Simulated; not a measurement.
## W3Si2: geometry relaxation

W3Si2 (Pm, 10 atoms in the cell), computed with DFT PBE, scalar-relativistic, plane waves, PAW.

The structure was made by a generator, so it may or may not be a known phase. The run did not end well. Figures and captions count atoms from 1; the log counts them from 0 in places.

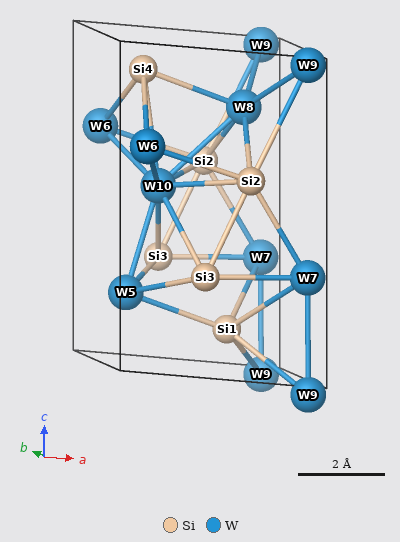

The structure as given in the input (ball-and-stick view of the cell of the calculation, seen slightly off an axis; atoms are numbered from 1 in the order of the input).

Input file
```yaml
crystal:
  lattice:
    - [5.0628694738, 0.0, 0.0]
    - [0.0, 4.2362294443, 0.0]
    - [-0.8919268644, 0.0, 7.7569034831]
  atoms:
    - { symbol: Si, position: [0.6299044689, 0.5, 0.1286990553] }
    - { symbol: Si, position: [0.6326941149, 0.0, 0.6091856063] }
    - { symbol: Si, position: [0.4120357056, 0.0, 0.3061829016] }
    - { symbol: Si, position: [0.2248704719, 0.5, 0.8955937438] }
    - { symbol: W, position: [0.1407663721, 0.5, 0.2137930307] }
    - { symbol: W, position: [0.1317813615, 0.0, 0.6874268271] }
    - { symbol: W, position: [0.9074678933, 0.0, 0.3305595159] }
    - { symbol: W, position: [0.7118318906, 0.5, 0.8065995083] }
    - { symbol: W, position: [0.9106302461, 0.0, 0.975950456] }
    - { symbol: W, position: [0.2980174753, 0.5, 0.5460093551] }
basis:
  ecutwfc: 420
kpoints:
  mp_grid: { grid: [8, 10, 6] }
hamiltonian:
  xc: pbe
scf:
  occupations: { method: gaussian, width: 0.1 }
output:
  forces: true
  stress: true
  eigenvalues: true
relax:
  adjacent_minimum: "off"
  f_tol: 0.01
  max_steps: 80
  cell: { stress_tol: 0.05 }
```

Machine: 1 thread of Intel Xeon @ 2.50GHz (Skylake/Cascade Lake), 128 GiB of memory available, shared host.

Launch command:
```bash
dft run input.yaml --threads 1 --pin off --max-ram 2560MiB --backend cpu --events-out ev --progress --plain --runs-dir out
```

What the program printed
```
Engine: dft, x86_64-unknown-linux-gnu
Pseudopotentials: kind: paw
Pseudopotential: Si, paw, valence charge 4, recommended cutoff 420 eV (normal), Si.paw
Pseudopotential: W, paw, valence charge 14, recommended cutoff 420 eV (normal), W.paw
Functional definition: PBE
  parameter kappa = 0.804
  parameter beta = 0.06672455060314922
  exchange = pbe_x(kappa = kappa, mu = beta*pi^2/3)
  correlation = pbe_c(beta = beta)
Crystal: 10 atoms, lattice volume = 166.366 Å³
Basis set: ecut = 420 eV, 3241 PW (Γ), exchange–correlation on 72×60×108 points (8 copies of the dense FFT grid, shifted against one another)
Bands: 60, of which v1, the nominal top of the filled ones, is band 50 counted from 1 (49 counted from 0)
Symmetry: 2 space group operations
Space group: Pm (ITA 6), of the structure as read, at distance tolerance 5.5e-5 Å
k-points: 156 of 480 (time reversal used)
Non-local potential: Si, projectors of the file, l = 0: 2, l = 1: 2, l = 2: 2
Non-local potential: W, projectors of the file, l = 0: 3, l = 1: 2, l = 2: 2, l = 3: 1
PAW form: soft (Blöchl's): semilocal exchange-correlation on the pseudo side does not see the compensation charge
PAW one-centre angular grid: Si, 110 points (default); XC on 64 Gauss nodes
PAW one-centre angular grid: W, 590 points (default); XC on 64 Gauss nodes
Initial density: superposition of atomic densities (neutral atoms: chi_scale 0, normalization atom), corrected by the library's trained network
Initial wavefunctions: pseudopotential atomic-orbital guess
Functional: x = pbe(κ = 0.804, μ = 0.2195149727645171), c = pbe(β = 0.06672455060314922)
SCF iter   1: F=—  HF=-64848.983408 eV  |F-HF|=—  |Δ(HF+E_count)|=         —  Δρ=7.14e-3  dr2=1.29e-1  ethr=1.77e-3  ⟨swp⟩=6.9  Hψ=38656  notcnv=0
preconditioner: auto → Kerker (q_TF=auto, 2.506 Å⁻¹)  [metal: Δε(μ)=0.011 eV  Ē_g=5.377 eV  σ=0.100 eV  W_gap=0.06  n_scr=44 (ndim 8)  ℏωp=20.8 eV  f_vac=0.000  D(μ)=4.70/eV (n_scr^D=36)]
SCF iter   2: F=—  HF=-64848.970968 eV  |F-HF|=—  |Δ(HF+E_count)|=   1.24e-2  Δρ=3.94e-3  dr2=3.78e-2  ethr=1.29e-4  ⟨swp⟩=1.2  Hψ=10810  notcnv=0
SCF iter   3: F=—  HF=-64848.966090 eV  |F-HF|=—  |Δ(HF+E_count)|=   4.88e-3  Δρ=6.56e-4  dr2=1.19e-3  ethr=3.78e-5  ⟨swp⟩=2.0  Hψ=12114  notcnv=0
SCF iter   4: F=—  HF=-64848.965942 eV  |F-HF|=—  |Δ(HF+E_count)|=   1.48e-4  Δρ=2.18e-4  dr2=2.04e-4  ethr=1.19e-6  ⟨swp⟩=2.0  Hψ=12804  notcnv=0
SCF iter   5: F=—  HF=-64848.965923 eV  |F-HF|=—  |Δ(HF+E_count)|=   1.98e-5  Δρ=9.05e-5  dr2=2.98e-5  ethr=2.04e-7  ⟨swp⟩=2.0  Hψ=12574  notcnv=0
SCF iter   6: F=—  HF=-64848.965883 eV  |F-HF|=—  |Δ(HF+E_count)|=   3.93e-5  Δρ=2.48e-5  dr2=2.01e-6  ethr=2.98e-8  ⟨swp⟩=2.0  Hψ=12552  notcnv=0
SCF iter   7: F=-64848.965884 eV  HF=-64848.965884 eV  |F-HF|=2.53e-8  |Δ(HF+E_count)|=   6.01e-7  Δρ=6.48e-6  dr2=9.61e-8  ethr=1.00e-10  ⟨swp⟩=10.4  Hψ=46318  notcnv=0
SCF 1 converged in 7 iterations: F = -64848.965884 eV  dr2 = 9.61e-8
  greatest PAW one-centre occupation: 1.000 electrons in one spin orbital (limit 2), on the W atom at site 6 (counted from 0), in its partial waves of l = 0
relax step   1: F+E_penalty+E_count = -64848.96588403 eV  Δ(F+E_penalty+E_count) = +0.000e0 eV  max|allowed force component| = 1.605e-1 eV/Å  Δτ_max = 0.0000 Å  P = -0.011 GPa  Ω = 166.366 Å³  (7 SCF iters, dr2 threshold 1.00e-7 eV, accepted)
Crystal: 10 atoms, lattice volume = 166.211 Å³
Basis set: ecut = 420 eV, 3233 PW (Γ), exchange–correlation on 72×60×108 points (8 copies of the dense FFT grid, shifted against one another)
Initial density: handed on by an earlier stage of this run
Initial wavefunctions: those handed on with the density
iter 1 solved again at ethr=8.43e-6 eV; its pass at ethr=3.10e-3 eV (dr2=8.43e-3 eV) is discarded
SCF iter   1: F=—  HF=-64848.971413 eV  |F-HF|=—  |Δ(HF+E_count)|=         —  Δρ=2.06e-3  dr2=8.48e-3  ethr=8.43e-6  ⟨swp⟩=3.2  Hψ=41616  notcnv=0
preconditioner: auto → Kerker (q_TF=auto, 2.507 Å⁻¹)  [metal: Δε(μ)=0.008 eV  Ē_g=5.372 eV  σ=0.100 eV  W_gap=0.05  n_scr=44 (ndim 8)  ℏωp=20.8 eV  f_vac=0.000  D(μ)=4.84/eV (n_scr^D=36)]
SCF iter   2: F=—  HF=-64848.970353 eV  |F-HF|=—  |Δ(HF+E_count)|=   1.06e-3  Δρ=1.16e-3  dr2=2.83e-3  ethr=8.43e-6  ⟨swp⟩=1.0  Hψ=9360  notcnv=0
SCF iter   3: F=—  HF=-64848.969820 eV  |F-HF|=—  |Δ(HF+E_count)|=   5.33e-4  Δρ=1.18e-4  dr2=3.47e-5  ethr=2.83e-6  ⟨swp⟩=2.0  Hψ=12338  notcnv=0
SCF iter   4: F=—  HF=-64848.969769 eV  |F-HF|=—  |Δ(HF+E_count)|=   5.08e-5  Δρ=2.48e-5  dr2=1.76e-6  ethr=3.47e-8  ⟨swp⟩=2.2  Hψ=14016  notcnv=0
iter 5 did not close the SCF: its close was put off for the readings that it lacked (scf_convergence_deferred on its scf_iter line)
SCF iter   5: F=-64848.969769 eV  HF=-64848.969769 eV  |F-HF|=7.19e-8  |Δ(HF+E_count)|=   5.87e-8  Δρ=7.07e-6  dr2=2.08e-7  ethr=1.76e-9  ⟨swp⟩=2.3  Hψ=13482  notcnv=0
SCF iter   6: F=-64848.969769 eV  HF=-64848.969769 eV  |F-HF|=6.32e-9  |Δ(HF+E_count)|=   2.35e-9  Δρ=2.13e-6  dr2=2.06e-8  ethr=2.08e-10  ⟨swp⟩=3.9  Hψ=32504  notcnv=0
SCF 2 converged in 6 iterations: F = -64848.969769 eV  dr2 = 2.06e-8
relax step   2: F+E_penalty+E_count = -64848.96976912 eV  Δ(F+E_penalty+E_count) = -3.885e-3 eV  max|allowed force component| = 1.029e-1 eV/Å  Δτ_max = 0.0244 Å  P = -0.005 GPa  Ω = 166.211 Å³  energy of the carried Pulay correction = +4.788e-5 eV  (6 SCF iters, dr2 threshold 1.00e-6 eV, accepted)
Crystal: 10 atoms, lattice volume = 166.273 Å³
Basis set: ecut = 420 eV, 3237 PW (Γ), exchange–correlation on 72×60×108 points (8 copies of the dense FFT grid, shifted against one another)
iter 1 solved again at ethr=1.25e-6 eV; its pass at ethr=3.10e-3 eV (dr2=1.25e-3 eV) is discarded
SCF iter   1: F=—  HF=-64848.971475 eV  |F-HF|=—  |Δ(HF+E_count)|=         —  Δρ=7.30e-4  dr2=1.29e-3  ethr=1.25e-6  ⟨swp⟩=2.1  Hψ=36087  notcnv=0
preconditioner: auto → Kerker (q_TF=auto, 2.507 Å⁻¹)  [metal: Δε(μ)=0.006 eV  Ē_g=5.371 eV  σ=0.100 eV  W_gap=0.03  n_scr=44 (ndim 8)  ℏωp=20.8 eV  f_vac=0.000  D(μ)=4.78/eV (n_scr^D=36)]
SCF iter   2: F=—  HF=-64848.971352 eV  |F-HF|=—  |Δ(HF+E_count)|=   1.23e-4  Δρ=4.18e-4  dr2=4.50e-4  ethr=1.25e-6  ⟨swp⟩=1.0  Hψ=9360  notcnv=0
SCF iter   3: F=—  HF=-64848.971227 eV  |F-HF|=—  |Δ(HF+E_count)|=   1.25e-4  Δρ=4.27e-5  dr2=4.12e-6  ethr=4.50e-7  ⟨swp⟩=2.0  Hψ=12087  notcnv=0
iter 4 did not close the SCF: its close was put off for the readings that it lacked (scf_convergence_deferred on its scf_iter line)
SCF iter   4: F=-64848.971227 eV  HF=-64848.971227 eV  |F-HF|=1.47e-7  |Δ(HF+E_count)|=   2.06e-7  Δρ=8.02e-6  dr2=2.52e-7  ethr=4.12e-9  ⟨swp⟩=2.0  Hψ=13465  notcnv=0
iter 5 did not close the SCF: its close was put off for the readings that it lacked (scf_convergence_deferred on its scf_iter line)
SCF iter   5: F=-64848.971227 eV  HF=-64848.971227 eV  |F-HF|=7.19e-9  |Δ(HF+E_count)|=   6.45e-9  Δρ=2.71e-6  dr2=2.20e-8  ethr=2.52e-10  ⟨swp⟩=2.2  Hψ=13081  notcnv=0
SCF iter   6: F=-64848.971227 eV  HF=-64848.971227 eV  |F-HF|=5.09e-10  |Δ(HF+E_count)|=  1.96e-10  Δρ=7.57e-7  dr2=2.11e-9  ethr=2.20e-11  ⟨swp⟩=2.5  Hψ=25686  notcnv=0
SCF 3 converged in 6 iterations: F = -64848.971227 eV  dr2 = 2.11e-9
relax step   3: F+E_penalty+E_count = -64848.97122689 eV  Δ(F+E_penalty+E_count) = -1.458e-3 eV  max|allowed force component| = 2.076e-2 eV/Å  Δτ_max = 0.0066 Å  P = +0.031 GPa  Ω = 166.273 Å³  energy of the carried Pulay correction = +2.879e-5 eV  (6 SCF iters, dr2 threshold 6.62e-7 eV, accepted)
Crystal: 10 atoms, lattice volume = 166.329 Å³
iter 1 solved again at ethr=3.48e-7 eV; its pass at ethr=3.10e-3 eV (dr2=3.48e-4 eV) is discarded
SCF iter   1: F=—  HF=-64848.971565 eV  |F-HF|=—  |Δ(HF+E_count)|=         —  Δρ=3.78e-4  dr2=3.58e-4  ethr=3.48e-7  ⟨swp⟩=2.2  Hψ=39589  notcnv=0
preconditioner: auto → Kerker (q_TF=auto, 2.506 Å⁻¹)  [metal: Δε(μ)=0.006 eV  Ē_g=5.371 eV  σ=0.100 eV  W_gap=0.03  n_scr=44 (ndim 8)  ℏωp=20.8 eV  f_vac=0.000  D(μ)=4.75/eV (n_scr^D=36)]
SCF iter   2: F=—  HF=-64848.971550 eV  |F-HF|=—  |Δ(HF+E_count)|=   1.52e-5  Δρ=2.11e-4  dr2=1.08e-4  ethr=3.48e-7  ⟨swp⟩=1.0  Hψ=9360  notcnv=0
SCF iter   3: F=—  HF=-64848.971535 eV  |F-HF|=—  |Δ(HF+E_count)|=   1.48e-5  Δρ=2.43e-5  dr2=1.83e-6  ethr=1.08e-7  ⟨swp⟩=2.3  Hψ=12615  notcnv=0
SCF iter   4: F=—  HF=-64848.971478 eV  |F-HF|=—  |Δ(HF+E_count)|=   5.71e-5  Δρ=5.94e-6  dr2=5.91e-8  ethr=1.83e-9  ⟨swp⟩=2.0  Hψ=13452  notcnv=0
iter 5 did not close the SCF: its close was put off for the readings that it lacked (scf_convergence_deferred on its scf_iter line)
SCF iter   5: F=-64848.971478 eV  HF=-64848.971478 eV  |F-HF|=1.26e-9  |Δ(HF+E_count)|=  1.02e-10  Δρ=1.29e-6  dr2=5.05e-9  ethr=5.91e-11  ⟨swp⟩=2.0  Hψ=12661  notcnv=0
SCF iter   6: F=-64848.971478 eV  HF=-64848.971478 eV  |F-HF|=8.00e-11  |Δ(HF+E_count)|=  2.40e-10  Δρ=4.21e-7  dr2=5.81e-10  ethr=5.05e-12  ⟨swp⟩=2.1  Hψ=28101  notcnv=0
SCF 4 converged in 6 iterations: F = -64848.971478 eV  dr2 = 5.81e-10
relax step   4: F+E_penalty+E_count = -64848.97147771 eV  Δ(F+E_penalty+E_count) = -2.508e-4 eV  max|allowed force component| = 1.069e-2 eV/Å  Δτ_max = 0.0036 Å  P = -0.013 GPa  Ω = 166.329 Å³  energy of the carried Pulay correction = +1.141e-5 eV  (6 SCF iters, dr2 threshold 4.71e-8 eV, accepted)
Crystal: 10 atoms, lattice volume = 166.314 Å³
iter 1 solved again at ethr=3.09e-7 eV; its pass at ethr=3.10e-3 eV (dr2=3.09e-4 eV) is discarded
SCF iter   1: F=—  HF=-64848.971688 eV  |F-HF|=—  |Δ(HF+E_count)|=         —  Δρ=4.35e-4  dr2=3.13e-4  ethr=3.09e-7  ⟨swp⟩=3.0  Hψ=40156  notcnv=0
preconditioner: auto → Kerker (q_TF=auto, 2.507 Å⁻¹)  [metal: Δε(μ)=0.004 eV  Ē_g=5.371 eV  σ=0.100 eV  W_gap=0.02  n_scr=44 (ndim 8)  ℏωp=20.8 eV  f_vac=0.000  D(μ)=4.71/eV (n_scr^D=36)]
SCF iter   2: F=—  HF=-64848.971673 eV  |F-HF|=—  |Δ(HF+E_count)|=   1.48e-5  Δρ=2.45e-4  dr2=9.42e-5  ethr=3.09e-7  ⟨swp⟩=1.0  Hψ=9360  notcnv=0
SCF iter   3: F=—  HF=-64848.971614 eV  |F-HF|=—  |Δ(HF+E_count)|=   5.89e-5  Δρ=2.69e-5  dr2=1.49e-6  ethr=9.42e-8  ⟨swp⟩=2.6  Hψ=12950  notcnv=0
SCF iter   4: F=—  HF=-64848.971599 eV  |F-HF|=—  |Δ(HF+E_count)|=   1.44e-5  Δρ=6.02e-6  dr2=5.96e-8  ethr=1.49e-9  ⟨swp⟩=2.0  Hψ=13222  notcnv=0
iter 5 did not close the SCF: its close was put off for the readings that it lacked (scf_convergence_deferred on its scf_iter line)
SCF iter   5: F=-64848.971599 eV  HF=-64848.971599 eV  |F-HF|=1.80e-9  |Δ(HF+E_count)|=   1.17e-9  Δρ=1.31e-6  dr2=5.39e-9  ethr=5.96e-11  ⟨swp⟩=2.1  Hψ=13803  notcnv=0
SCF iter   6: F=-64848.971599 eV  HF=-64848.971599 eV  |F-HF|=2.69e-10  |Δ(HF+E_count)|=  2.18e-11  Δρ=4.10e-7  dr2=7.30e-10  ethr=5.39e-12  ⟨swp⟩=2.8  Hψ=32061  notcnv=0
SCF 5 converged in 6 iterations: F = -64848.971599 eV  dr2 = 7.30e-10
relax step   5: F+E_penalty+E_count = -64848.97159944 eV  Δ(F+E_penalty+E_count) = -1.217e-4 eV  max|allowed force component| = 6.817e-3 eV/Å  Δτ_max = 0.0046 Å  P = +0.017 GPa  Ω = 166.314 Å³  energy of the carried Pulay correction = +1.599e-5 eV  (6 SCF iters, dr2 threshold 9.83e-9 eV, accepted)
```

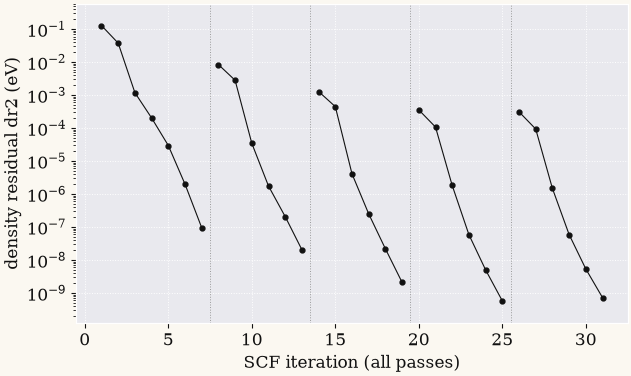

Convergence of the self-consistent field: density residual dr2 against the SCF iteration. The dotted lines part the SCF passes of the relaxation: geometry steps, rejected trials and re-solves on a re-selected basis. The 5 passes take 6 to 7 iterations each, 31 in all.

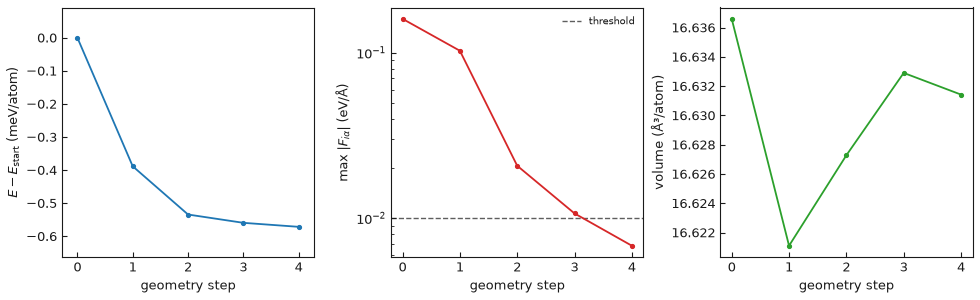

Progress of the relaxation, step by step (the first geometry is step 0 here and step 1 in the log).

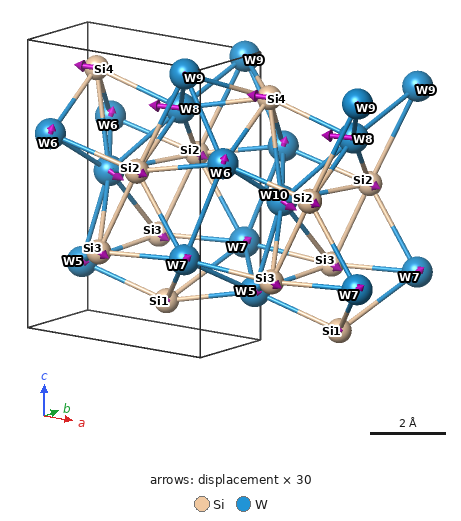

The starting structure with the displacements (without the part carried along by the change of the cell) as pink arrows, magnified 30 times (ball-and-stick view of the cell of the calculation, repeated 2 × 1 × 1, seen slightly off an axis). The run was cut off at its time limit before the relaxation converged, so the last structure is only a point on the way. The atom that moves furthest relative to the cell is W8 (0.031 Å). Largest moves by element: W 0.031 Å, Si 0.022 Å. The drawn cell changes at constant volume: a 5.063 → 5.072 Å (+0.2 %), b 4.236 → 4.219 Å (−0.4 %), c 7.808 → 7.824 Å (+0.2 %). Among the contacts that change: Si1–Si4 2.582 → 2.606 Å, W8–W10 2.749 → 2.725 Å, Si4–W10 2.796 → 2.817 Å, Si2–W6 2.676 → 2.693 Å. The space group stays Pm (No. 6). The energy falls by 0.6 meV per atom in 4 geometry steps. The largest force component goes from 0.16 to 0.0068 eV/Å. The pressure goes from −0.01 to 0.02 GPa. (Atoms are counted from 1 in the order of the input.)

```
Initial wavefunctions: pseudopotential atomic-orbital guess (no wavefunctions were taken with the density)
```

Trajectory as extended XYZ (Å, eV, eV/Å), 5 frames, from step=1 to step=5
```
10
Lattice="5.0629 0.0000 0.0000 0.0000 4.2362 0.0000 -0.8919 0.0000 7.7569" Properties=species:S:1:pos:R:3:forces:R:3 step=1 energy=-64848.96588 pressure_GPa=-0.01
Si    3.0743    2.1181    0.9983    0.0161   0.0000   0.0162
Si    2.6599    0.0000    4.7254    0.0667   0.0000   0.0298
Si    1.8130    0.0000    2.3750   -0.0184   0.0000  -0.0240
Si    0.3397    2.1181    6.9470   -0.0102   0.0000  -0.0333
W     0.5220    2.1181    1.6584    0.0664   0.0000  -0.0264
W     0.0541    0.0000    5.3323   -0.1129   0.0000   0.1194
W     4.2996    0.0000    2.5641   -0.0240   0.0000   0.0469
W     2.8845    2.1181    6.2567   -0.1605   0.0000  -0.1568
W     3.7399    0.0000    7.5704    0.0460   0.0000   0.0347
W     1.0218    2.1181    4.2353    0.1306   0.0000  -0.0063
10
Lattice="5.0687 0.0000 -0.0067 0.0000 4.2259 0.0000 -0.9032 0.0000 7.7609" Properties=species:S:1:pos:R:3:forces:R:3 step=2 energy=-64848.96977 pressure_GPa=-0.01
Si    3.0801    2.1129    0.9901    0.0129   0.0000   0.0210
Si    2.6609    0.0000    4.7233    0.0136   0.0000  -0.0117
Si    1.8162    0.0000    2.3715    0.0205   0.0000  -0.0240
Si    0.3199    2.1129    6.9457   -0.0320   0.0000   0.0018
W     0.5285    2.1129    1.6543   -0.0266   0.0000   0.0661
W     0.0416    0.0000    5.3467    0.0684   0.0000  -0.0464
W     4.3045    0.0000    2.5685    0.0084   0.0000  -0.0507
W     2.8580    2.1129    6.2439    0.0217   0.0000   0.1029
W     3.7338    0.0000    7.5741    0.0103   0.0000  -0.0402
W     1.0329    2.1129    4.2336   -0.0972   0.0000  -0.0189
10
Lattice="5.0710 0.0000 -0.0047 0.0000 4.2246 0.0000 -0.9005 0.0000 7.7622" Properties=species:S:1:pos:R:3:forces:R:3 step=3 energy=-64848.97123 pressure_GPa=0.03
Si    3.0816    2.1123    0.9959    0.0097   0.0000   0.0046
Si    2.6673    0.0000    4.7238   -0.0058   0.0000  -0.0030
Si    1.8200    0.0000    2.3707    0.0113   0.0000  -0.0054
Si    0.3198    2.1123    6.9489   -0.0208   0.0000  -0.0018
W     0.5285    2.1123    1.6577   -0.0131   0.0000   0.0138
W     0.0475    0.0000    5.3450    0.0140   0.0000  -0.0014
W     4.3083    0.0000    2.5661   -0.0039   0.0000  -0.0024
W     2.8590    2.1123    6.2524    0.0095   0.0000   0.0143
W     3.7401    0.0000    7.5741   -0.0122   0.0000  -0.0067
W     1.0302    2.1123    4.2342    0.0114   0.0000  -0.0121
10
Lattice="5.0719 0.0000 -0.0029 0.0000 4.2223 0.0000 -0.8979 0.0000 7.7675" Properties=species:S:1:pos:R:3:forces:R:3 step=4 energy=-64848.97148 pressure_GPa=-0.01
Si    3.0827    2.1111    0.9986    0.0005   0.0000  -0.0022
Si    2.6713    0.0000    4.7273   -0.0058   0.0000   0.0005
Si    1.8229    0.0000    2.3726    0.0021   0.0000   0.0002
Si    0.3188    2.1111    6.9548   -0.0088   0.0000  -0.0002
W     0.5289    2.1111    1.6604    0.0018   0.0000   0.0030
W     0.0512    0.0000    5.3486    0.0054   0.0000   0.0033
W     4.3105    0.0000    2.5689    0.0011   0.0000   0.0090
W     2.8593    2.1111    6.2596   -0.0047   0.0000   0.0005
W     3.7414    0.0000    7.5796   -0.0016   0.0000  -0.0035
W     1.0342    2.1111    4.2362    0.0100   0.0000  -0.0107
10
Lattice="5.0725 0.0000 -0.0013 0.0000 4.2187 0.0000 -0.8957 0.0000 7.7722" Properties=species:S:1:pos:R:3:forces:R:3 step=5 energy=-64848.97160 pressure_GPa=0.02
Si    3.0835    2.1093    1.0004   -0.0033   0.0000  -0.0044
Si    2.6745    0.0000    4.7308   -0.0028   0.0000   0.0010
Si    1.8263    0.0000    2.3748   -0.0015   0.0000  -0.0001
Si    0.3164    2.1093    6.9597    0.0027   0.0000   0.0039
W     0.5299    2.1093    1.6623    0.0061   0.0000  -0.0014
W     0.0546    0.0000    5.3521    0.0013   0.0000  -0.0008
W     4.3135    0.0000    2.5733   -0.0032   0.0000   0.0051
W     2.8570    2.1093    6.2658   -0.0028   0.0000  -0.0028
W     3.7423    0.0000    7.5847   -0.0033   0.0000   0.0002
W     1.0381    2.1093    4.2367    0.0068   0.0000  -0.0007
```

What the run reported

```json
{"quantity": "outcome", "value": "stopped at the time limit"}
{"quantity": "space group (tolerance 0.01 Å)", "value": "Pm (6)"}
{"quantity": "final cell", "value": "a = 5.072 Å, b = 4.219 Å, c = 7.824 Å, α = 90.00°, β = 96.59°, γ = 90.00°"}
{"quantity": "wall time", "value": "12 min"}
{"quantity": "peak memory", "value": "1.3 GiB"}
```

Diagnosis

The run was cut off by its time limit, so the output is incomplete.
